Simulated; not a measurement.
# Calculations on C3H5BrO

Part 1: Relaxation

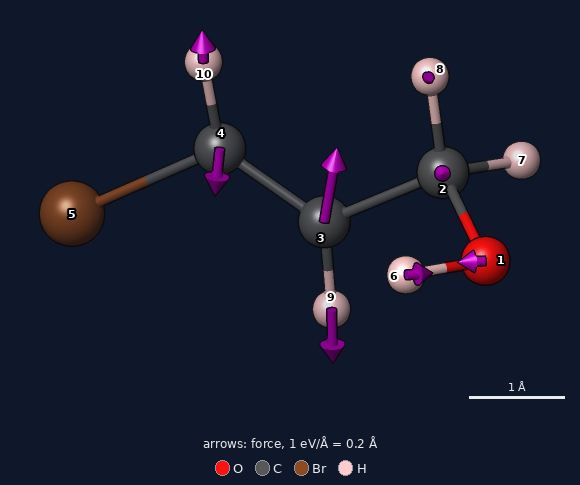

Starting geometry of C₃H₅BrO with the computed forces as purple arrows. The picture is a ball-and-stick view, seen at a tilt.

The run was meant to prepare an end point of a later path (torsion) calculation, from a guessed geometry; whether the relaxed structure still is that end point isn't judged here.

These are results of RKS PBE/def2-SVP, not measurements.

The input:
```yaml
crystal:
  periodic: [false, false, false]
  atoms:
    - { symbol: O, position_ang: [0.3011, -1.9114, 0.7237] }
    - { symbol: C, position_ang: [0.7763, -0.7648, -0.0043] }
    - { symbol: C, position_ang: [-0.3863, 0.0923, -0.4746] }
    - { symbol: C, position_ang: [-0.4167, 1.3945, -0.1498] }
    - { symbol: Br, position_ang: [-1.8962, 2.4387, -0.7386] }
    - { symbol: H, position_ang: [-0.3084, -1.493, 1.42] }
    - { symbol: H, position_ang: [1.3638, -1.1407, -0.8605] }
    - { symbol: H, position_ang: [1.5155, -0.207, 0.6404] }
    - { symbol: H, position_ang: [-1.087, -0.3783, -1.0533] }
    - { symbol: H, position_ang: [0.221, 1.9185, 0.4998] }
basis:
  gaussian: { orbitals: def2-SVP }
hamiltonian:
  xc: pbe
relax:
  f_tol: 0.015
  max_steps: 40
output:
  orbitals: {}
```

Command:
```bash
dft run input.yaml --threads 2 --pin off --max-ram 3072MiB --backend cpu --events-out ev --progress --plain --runs-dir out
```

**Is this structure relaxed? If not, where do the atoms go?**

It isn't relaxed: the largest force vector, on C3, is 4.43 eV/Å. The final displacements follow the starting forces only in part (cosine between the two patterns 0.50). The largest move after the best rigid fit is that of H6, 0.11 Å. By element the largest moves are H 0.11 Å, Br 0.07 Å, C 0.06 Å. O stays in place. Some distances before and after: C3–H9 1.023 → 1.104 Å, C4–H10 1.050 → 1.102 Å, O1–H6 1.016 → 0.976 Å, O1–C2 1.439 → 1.419 Å. Bond angles that change, for instance: C3–C4–Br5 118.3° → 124.1°, C3–C4–H10 128.3° → 123.2°, C2–O1–H6 102.5° → 106.7°. After 7 accepted moves (9 points after the start) the energy has fallen by 7.02 kcal/mol. Largest force component: 3.6 eV/Å at the start, 0.01 eV/Å at the end. The line search rejected the trial steps at points 3, 8 of the run, counted from 0. The run took 40 s on 2 threads of Intel(R) Xeon(R) Platinum 8175M CPU @ 2.50GHz (Skylake/Cascade Lake) (shared host), peak memory 0.17 GiB.

Part 2: Relaxation

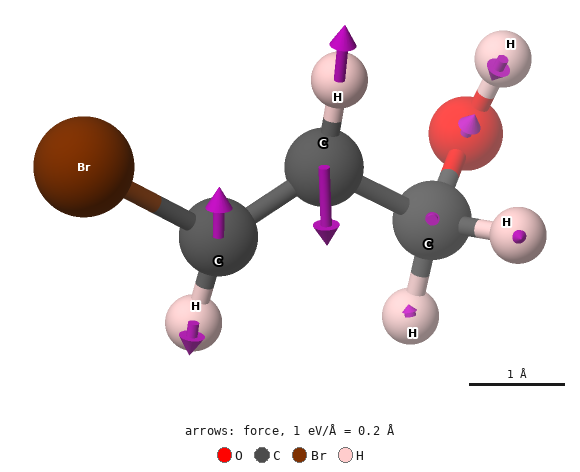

Starting geometry of C₃H₅BrO with the computed forces as purple arrows. Style: ball-and-stick. Shown at a tilt.

The run was meant to prepare an end point of a later path (torsion) calculation, from a guessed geometry; whether the relaxed structure still is that end point isn't judged here.

The calculation used RKS PBE/def2-SVP. Settings: no spin polarisation; force threshold 0.015 eV/Å; at most 40 steps.

Is this structure relaxed? If not, where do the atoms go?

It isn't relaxed: the largest force vector, on a C atom, is 4.58 eV/Å. The final displacements follow the starting forces only in part (cosine between the two patterns 0.32). The largest move after the best rigid fit is that of an H atom, 0.18 Å. By element the largest moves are H 0.18 Å, C 0.08 Å, Br 0.07 Å, O 0.06 Å. Near-neighbour distances that change, for instance: C–H 1.023 → 1.105 Å, C–H 1.050 → 1.101 Å, H–O 1.016 → 0.975 Å, C–O 1.439 → 1.420 Å. Among the angles between lasting bonds that change: C–C–Br 118.3° → 124.1°, C–O–H 102.5° → 107.6°, C–C–H 128.3° → 123.2°. After 6 accepted moves (8 points after the start) the energy has fallen by 0.331 eV. The largest force component goes from 4.2 to 0.011 eV/Å. The line search rejected the trial steps at points 3, 6 of the run, counted from 0. Cost: 34 s on 2 threads of Intel(R) Xeon(R) Platinum 8175M CPU @ 2.50GHz (Skylake/Cascade Lake) (shared host), peak memory 0.16 GiB.

Part 3: Path

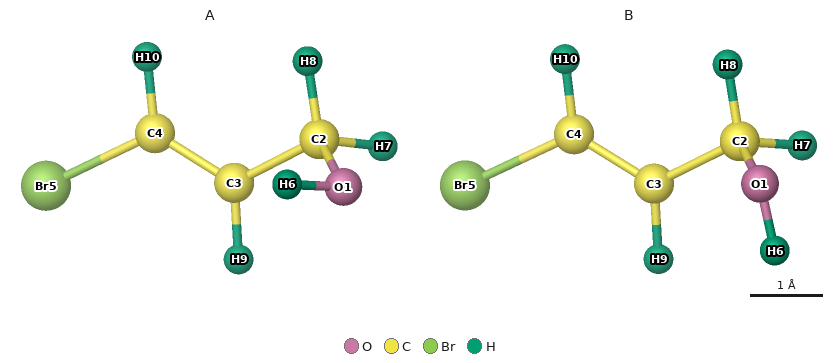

The two relaxed end points of a path for C3H5BrO. The picture is a ball-and-stick view, seen at a tilt.

Level of theory: RKS PBE/def2-SVP.

The input:
```yaml
crystal:
  periodic: [false, false, false]
  atoms:
    - { symbol: O, position_ang: [0.300505, -1.908814, 0.726357] }
    - { symbol: C, position_ang: [0.773017, -0.770344, 0.023382] }
    - { symbol: C, position_ang: [-0.352759, 0.096296, -0.478242] }
    - { symbol: C, position_ang: [-0.47612, 1.393273, -0.148187] }
    - { symbol: Br, position_ang: [-1.885098, 2.510487, -0.741503] }
    - { symbol: H, position_ang: [-0.249639, -1.576292, 1.460334] }
    - { symbol: H, position_ang: [1.347132, -1.170004, -0.841128] }
    - { symbol: H, position_ang: [1.488429, -0.154926, 0.624073] }
    - { symbol: H, position_ang: [-1.106401, -0.394321, -1.117875] }
    - { symbol: H, position_ang: [0.244034, 1.923446, 0.495589] }
basis:
  gaussian: { orbitals: def2-SVP }
hamiltonian:
  xc: pbe
neb:
  order_check: false
  images: 7
  f_tol: 0.03
  max_iterations: 42
  initial_path: idpp
  final_atoms:
    - { symbol: O, position_ang: [0.37980536, -1.62318295, 1.15883294] }
    - { symbol: C, position_ang: [0.76238695, -0.70615003, 0.1449575] }
    - { symbol: C, position_ang: [-0.38575882, 0.13286038, -0.36041859] }
    - { symbol: C, position_ang: [-0.4455991, 1.46459856, -0.19738901] }
    - { symbol: Br, position_ang: [-1.87341438, 2.54716164, -0.81470853] }
    - { symbol: H, position_ang: [-0.26688228, -2.24050883, 0.76979467] }
    - { symbol: H, position_ang: [1.24122802, -1.22632462, -0.7235708] }
    - { symbol: H, position_ang: [1.54149825, -0.05333415, 0.59058705] }
    - { symbol: H, position_ang: [-1.20780057, -0.39237532, -0.8794941] }
    - { symbol: H, position_ang: [0.33763657, 2.04605632, 0.31420887] }
```

Run as
```bash
dft run input.yaml --threads 2 --pin off --max-ram 3072MiB --backend cpu --events-out ev --progress --plain --runs-dir out
```

**What barrier does the band find between them, and by what path?**

Forward barrier 9.9 kJ/mol, backward barrier 3.3 kJ/mol, with image 4 at the top; the reaction energy is +6.6 kJ/mol. The motion is a rotation about the O1–C2 bond by about 115°. No bond forms or breaks between the ends. Among the angles between lasting bonds that change up to the highest image: O1–C2–H7 105.6° → 109.8°, O1–C2–H8 112.8° → 108.9°. The band converged in 6 iterations. The largest component of the band force went from 0.57 to 0.025 eV/Å. The climbing image converged on the top of the path. Its vibrational analysis gives one imaginary mode (324i cm⁻¹), as a transition state must have.

Energies of the converged images:

```tsv
image	path (Å)	E (kJ/mol)
0	0.00	0.0
1	0.21	0.6
2	0.42	3.8
3	0.63	8.1
4	0.84	9.9
5	1.01	9.2
6	1.19	7.7
7	1.36	6.8
8	1.53	6.6
```

The geometry at the top of the path:

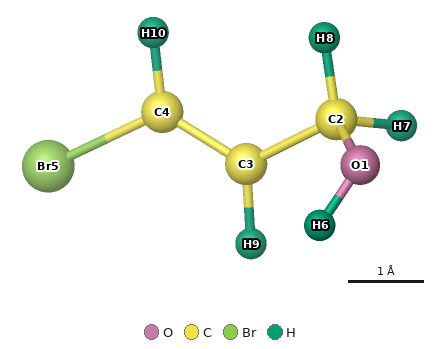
